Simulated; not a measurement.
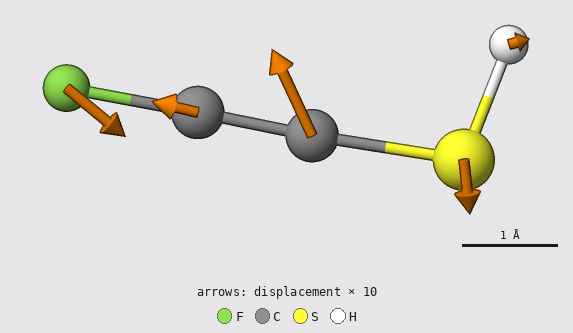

This is a relaxation of C₂HFS (coarse preliminary run). The starting structure is drawn; orange arrows show the displacements, 10 times their true length. The two geometries are superimposed by the best rigid fit.

The picture is a ball-and-stick view, seen face on.

The start comes from a force field.

These are results of an electronic-structure code, RKS PBE-D4/def2-SVP, not measurements.

The input:
```yaml
crystal:
  periodic: [false, false, false]
  atoms:
    - {symbol: F, position_ang: [1.579500, -1.506900, 1.376500]}
    - {symbol: C, position_ang: [0.648300, -0.810600, 0.587500]}
    - {symbol: C, position_ang: [-0.165600, -0.219600, -0.118700]}
    - {symbol: S, position_ang: [-1.164000, 0.616100, -1.084800]}
    - {symbol: H, position_ang: [-0.848300, 1.847300, -0.801900]}
basis:
  gaussian: {orbitals: def2-SVP}
hamiltonian: {xc: pbe, dispersion: d4}
relax: {f_tol: 0.03, max_steps: 200}
```

Command:
```bash
dft run in.yaml --threads 2 --pin off --events-out ev --progress --plain --max-ram 4352MiB
```

> What did the optimiser do to the structure, and how much energy did it gain?

The energy falls by 11.1 kcal/mol in 5 geometry steps. The largest force component goes from 3 to 0.015 eV/Å. C3 moves most after the best rigid fit: 0.10 Å. Largest moves by element: C 0.10 Å, F 0.08 Å, S 0.06 Å, H 0.02 Å. Some distances before and after: F1–C2 1.405 → 1.285 Å, C3–S4 1.621 → 1.696 Å, S4–H5 1.302 → 1.368 Å, C2–C3 1.229 → 1.223 Å. Bond angles that change, for instance: C3–S4–H5 102.0° → 97.1°, C2–C3–S4 176.5° → 174.0°. Cost: 4.3 s on 2 threads of Arm Neoverse V2 (shared host).
